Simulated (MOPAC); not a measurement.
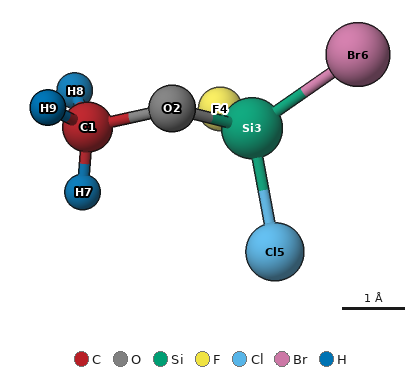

The input geometry (ball-and-stick view, seen at a tilt; atoms are numbered from 1 in the order of the input).

**Optimise calculation, with input and output: CH$_{3}$BrClFOSi**

The run: optimise calculation of CH$_{3}$BrClFOSi, SMILES CO[Si](F)(Cl)Br. Method and program: RM1, RHF, COSMO solvent dmf (MOPAC 23.2.5).

The geometry: force field.

Input file (input.mop)
```
RM1 GNORM=0.05 EPS=37.2 ITRY=65 BFGS CYCLES=30 AUX(PRECISION=6) T=10M THREADS=1
RM1 optimise

C      1.213800 +1    -0.479800 +1     0.642800 +1
O      0.309400 +1     0.668000 +1     0.385200 +1
Si    -1.098100 +1     0.419400 +1    -0.516500 +1
F     -1.601000 +1    -1.000000 +1    -0.121800 +1
Cl    -0.511400 +1     0.428500 +1    -2.486400 +1
Br    -2.521900 +1     2.030700 +1    -0.090900 +1
H      1.579200 +1    -0.857300 +1    -0.298400 +1
H      0.694600 +1    -1.191600 +1     1.210200 +1
H      2.023900 +1    -0.064200 +1     1.258700 +1
```

Run as:
```bash
mopac input.mop
```

What the program printed
```
MOPAC v23.2.5
RM1 CALCULATION RESULTS

 *  RM1        - The RM1 Hamiltonian to be used
 *  EPS=37.2   - USE COSMO IMPLICIT SOLVATION MODEL
 *  BFGS       - USE THE BFGS GEOMETRY OPTIMIZER
 *  THREADS=1  - MULTI-THREADING NOT USED
 *  CYCLES=    - DO A MAXIMUM OF 30 STEPS
 *  GNORM      - EXIT WHEN GRADIENT NORM DROPS BELOW 0.050
 *  ITRY=      - DO A MAXIMUM OF    65 ITERATIONS FOR SCF
 *  AUX        - OUTPUT AUXILIARY INFORMATION
RM1 GNORM=0.05 EPS=37.2 ITRY=65 BFGS CYCLES=30 AUX(PRECISION=6) T=10M THREADS=1
 RM1 optimise

   ATOM   CHEMICAL          X               Y               Z
  NUMBER   SYMBOL      (ANGSTROMS)     (ANGSTROMS)     (ANGSTROMS)

     1       C          1.21380000  *  -0.47980000  *   0.64280000  *
     2       O          0.30940000  *   0.66800000  *   0.38520000  *
     3      Si         -1.09810000  *   0.41940000  *  -0.51650000  *
     4       F         -1.60100000  *  -1.00000000  *  -0.12180000  *
     5      Cl         -0.51140000  *   0.42850000  *  -2.48640000  *
     6      Br         -2.52190000  *   2.03070000  *  -0.09090000  *
     7       H          1.57920000  *  -0.85730000  *  -0.29840000  *
     8       H          0.69460000  *  -1.19160000  *   1.21020000  *
     9       H          2.02390000  *  -0.06420000  *   1.25870000  *

          CARTESIAN COORDINATES

    NO.       ATOM           X           Y           Z

     1         C          1.2138     -0.4798      0.6428
     2         O          0.3094      0.6680      0.3852
     3        Si         -1.0981      0.4194     -0.5165
     4         F         -1.6010     -1.0000     -0.1218
     5        Cl         -0.5114      0.4285     -2.4864
     6        Br         -2.5219      2.0307     -0.0909
     7         H          1.5792     -0.8573     -0.2984
     8         H          0.6946     -1.1916      1.2102
     9         H          2.0239     -0.0642      1.2587

 DATA ARE NOT AVAILABLE FOR ELEMENT NO. 14

          SOME ELEMENTS HAVE BEEN SPECIFIED FOR WHICH
          NO PARAMETERS ARE AVAILABLE.  CALCULATION STOPPED.

          Parameters for some elements are missing

           Empirical Formula: C H3 O Si F Cl Br  =     9 atoms

 *                                                                            *
 *     Error and normal termination messages reported in this calculation     *
 *                                                                            *
 * Parameters for some elements are missing                                   *
 * JOB ENDED NORMALLY                                                         *
 *                                                                            *

 TOTAL JOB TIME:             0.00 SECONDS

 == MOPAC DONE ==
```

Outcome

| quantity | value |
| --- | --- |
| outcome | refused by the program |
| hardware | 1 thread of Arm Neoverse N1, 98 GiB of memory available, shared host |

Diagnosis

Some settings of this run were drawn to be unusual or wrong. The program refused the input: “Parameters for some elements are missing”
